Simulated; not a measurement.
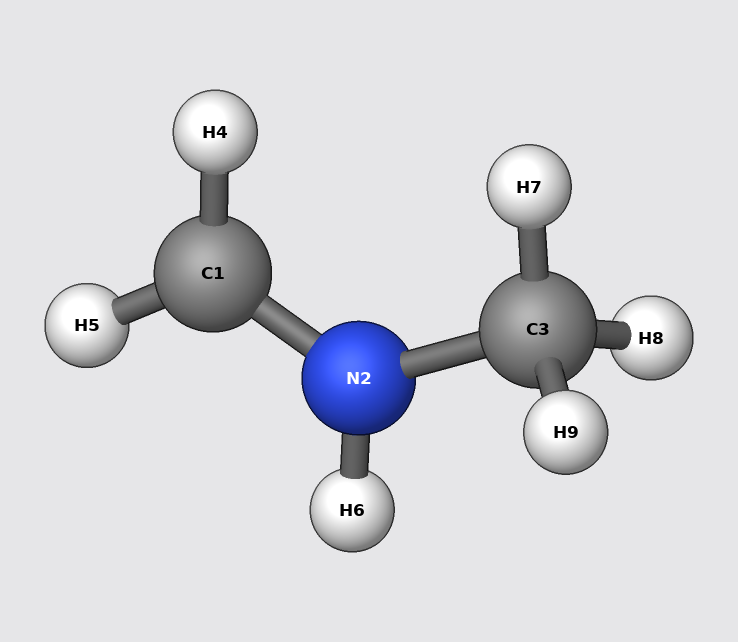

The questions are on Mulliken charges. Charge +1, singlet. The computed structure is the end point of a PBE0-D4/def2-TZVP optimisation. No frequency run is at hand to confirm it as a minimum. Properties computed with RKS PBE0-D4/def2-TZVP.

List the Mulliken charges.

```tsv
atom	value (e)
C1	−0.02
N2	−0.05
C3	−0.28
H4	0.22
H5	0.23
H6	0.30
H7	0.18
H8	0.21
H9	0.21
```

Mulliken values depend strongly on the basis set and can even reverse the polarity of a bond.

The PBE0-D4/def2-TZVP run behind this (9 atoms in its input) took 14 s of wall time on 2 threads of Arm Neoverse V1. The host was shared with other jobs. The program was a development build.
